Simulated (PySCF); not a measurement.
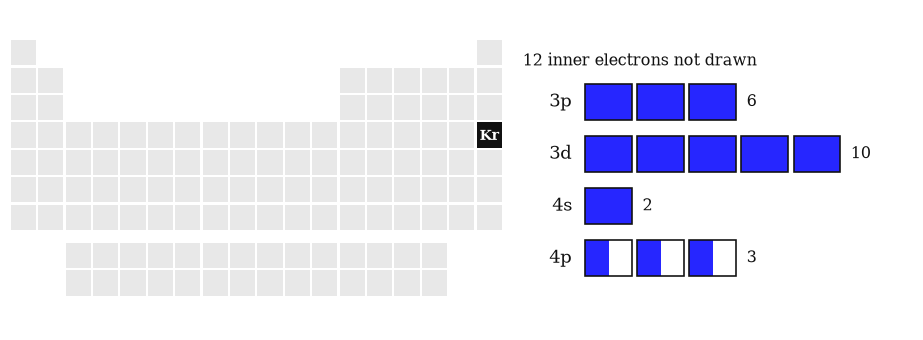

Left, the place of krypton in the periodic table; right, the outer shells of the nominal configuration: a box for each of the 2l + 1 orbitals, shaded by the share of the shell that is filled, with the electron count at the right.

## Run report: Kr³⁺, atomic calculation

Kr³⁺, configuration 1s2 2s2 2p6 3s2 3p6 3d10 4s2 4p3, multiplicity 4. Computed at this level: unrestricted TPSS, Sapporo-DKH3-DZP-2012, spin-free X2C-1e, Gaussian nucleus (PySCF).

**Input**
```python
from pyscf import gto, scf, dft, mp, cc
import basis_set_exchange as bse
mol = gto.M(atom="Kr 0 0 0", charge=3, spin=3, symmetry="D2h",
            basis=gto.basis.parse(bse.get_basis("Sapporo-DKH3-DZP-2012", elements=["Kr"], fmt="nwchem", header=False)),
            nucmod="G")
mf = dft.UKS(mol, xc="TPSS").sfx2c1e()
mf.irrep_nelec = {'Ag': (6, 6), 'B1g': (1, 1), 'B2g': (1, 1), 'B3g': (1, 1), 'B1u': (3, 2), 'B2u': (3, 2), 'B3u': (3, 2)}
mf.kernel()
```

The script is an equivalent of what the driver set up; the driver computed the properties (radii, ⟨L²⟩, response) afterwards. It also set what the script leaves out: max_cycle = 50, level_shift = 0.5, guess = minao. It held the occupations shell by shell, which the script's counts by irreducible representation don't always enforce.

Hardware: 1 thread of Arm Neoverse V2, 23 GiB of memory available, shared host.

The run was one of a batch that the task file lists, launched with:
```bash
OMP_NUM_THREADS=1 python <driver script> TASK.json OUT
```

**The program's output (extracts)**
```
damping factor = 0
level_shift factor = 0.5
DIIS = <class 'pyscf.scf.diis.CDIIS'>
diis_start_cycle = 1
diis_space = 10
diis_damp = 0
SCF conv_tol = 1e-09
SCF conv_tol_grad = None
number electrons alpha = 18  beta = 15
irrep_nelec {'Ag': (6, 6), 'B1g': (1, 1), 'B2g': (1, 1), 'B3g': (1, 1), 'Au': (0, 0), 'B1u': (3, 2), 'B2u': (3, 2), 'B3u': (3, 2)}
XC functionals = TPSS
    J. Tao, J. P. Perdew, V. N. Staroverov, and G. E. Scuseria.,  Phys. Rev. Lett. 91, 146401 (2003)
    J. P. Perdew, J. Tao, V. N. Staroverov, and G. E. Scuseria.,  J. Chem. Phys. 120, 6898 (2004)
    J. Tao, J. P. Perdew, V. N. Staroverov, and G. E. Scuseria.,  Phys. Rev. Lett. 91, 146401 (2003)
    J. P. Perdew, J. Tao, V. N. Staroverov, and G. E. Scuseria.,  J. Chem. Phys. 120, 6898 (2004)
alpha HOMO (B1u) = -0.322420738901117  LUMO (B1u) = 0.778906780093054

WARN: HOMO -0.322420738901117 >= LUMO -0.322420738937542

cycle= 1 E= -2786.90220029932  delta_E= 2.95  |g|= 0.757  |ddm|= 1.75
alpha HOMO (B1u) = -1.78405944659469  LUMO (Ag) = -0.433349771741983
  HOMO = -1.78405944659  LUMO = -1.17069920999  gap/eV = 16.69038
cycle= 2 E= -2787.11260987988  delta_E= -0.21  |g|= 0.526  |ddm|= 0.944
alpha HOMO (B1u) = -1.71414757739108  LUMO (Ag) = -0.35606232854128
  HOMO = -1.71414757739  LUMO = -1.0748330296  gap/eV = 17.39663
cycle= 3 E= -2787.13837705505  delta_E= -0.0258  |g|= 0.0545  |ddm|= 0.259
alpha HOMO (B1u) = -1.66043351601338  LUMO (Ag) = -0.30825846009393
  HOMO = -1.66043351601  LUMO = -1.01579505309  gap/eV = 17.54151
cycle= 4 E= -2787.13916018306  delta_E= -0.000783  |g|= 0.00851  |ddm|= 0.0582
alpha HOMO (B1u) = -1.65841276798988  LUMO (Ag) = -0.306272149732704
  HOMO = -1.65841276799  LUMO = -1.01301913397  gap/eV = 17.56206
cycle= 5 E= -2787.13919496669  delta_E= -3.48e-05  |g|= 0.00192  |ddm|= 0.0138
alpha HOMO (B1u) = -1.65855212571246  LUMO (Ag) = -0.306376173170605
  HOMO = -1.65855212571  LUMO = -1.01306467615  gap/eV = 17.56461
cycle= 6 E= -2787.13919783929  delta_E= -2.87e-06  |g|= 0.000597  |ddm|= 0.00385
alpha HOMO (B1u) = -1.65856194548786  LUMO (Ag) = -0.306381827414289
  HOMO = -1.65856194549  LUMO = -1.01306964829  gap/eV = 17.56474
cycle= 7 E= -2787.13919811382  delta_E= -2.75e-07  |g|= 0.000185  |ddm|= 0.00114
alpha HOMO (B1u) = -1.6585629823308  LUMO (Ag) = -0.306382663070596
  HOMO = -1.65856298233  LUMO = -1.0130720956  gap/eV = 17.56470
cycle= 8 E= -2787.1391981404  delta_E= -2.66e-08  |g|= 5.81e-05  |ddm|= 0.000347
alpha HOMO (B1u) = -1.65856353283591  LUMO (Ag) = -0.306383198507438
  HOMO = -1.65856353284  LUMO = -1.01307284133  gap/eV = 17.56470
cycle= 9 E= -2787.13919814302  delta_E= -2.62e-09  |g|= 1.84e-05  |ddm|= 0.000108
alpha HOMO (B1u) = -1.65856365765625  LUMO (Ag) = -0.306383315688983
  HOMO = -1.65856365766  LUMO = -1.01307300763  gap/eV = 17.56470
cycle= 10 E= -2787.13919814328  delta_E= -2.6e-10  |g|= 5.84e-06  |ddm|= 3.38e-05
converged SCF energy = -2787.13919814328  <S^2> = 3.7502915  2S+1 = 4.0001458
```

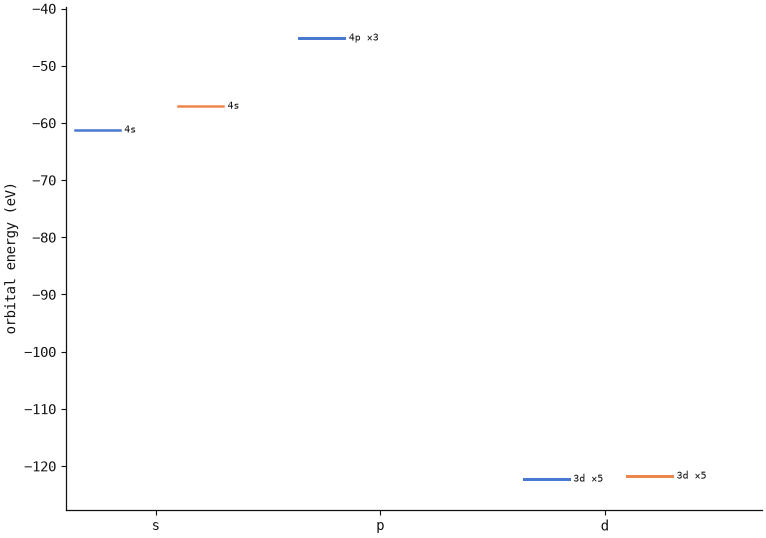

Orbital energies of the mean field, from the top down to −122.2 eV, by angular momentum, α spin at the left of each column and β at the right; ×n counts the orbitals under one label. The highest filled orbital is 4p α at −45.1 eV, the lowest empty one p β at −27.6 eV.

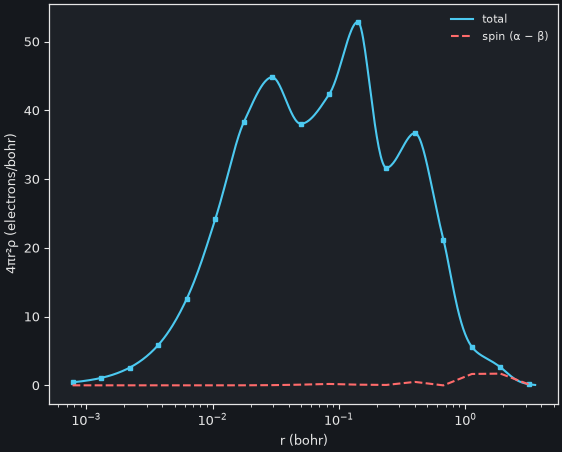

Spherically averaged radial density 4πr²ρ of the mean field and its spin part; markers are the stored points, which are sparse, and the line is a monotone interpolation between them. The largest stored value is 52.9 electrons/bohr at r = 0.14 bohr. Root-mean-square radii of the shells: 2s 0.199, 3s 0.568, 3p 0.584, 3d 0.613, 4s 1.56, 4p 1.78 bohr.

**Results in brief**

```tsv
quantity	value
outcome	converged
total energy	−2787.1392 hartree
⟨S²⟩	3.750
SCF iterations	10
wall time	1.7 s
```

**Remarks**

Limits: level shift left on, which raises the virtual orbital energies.
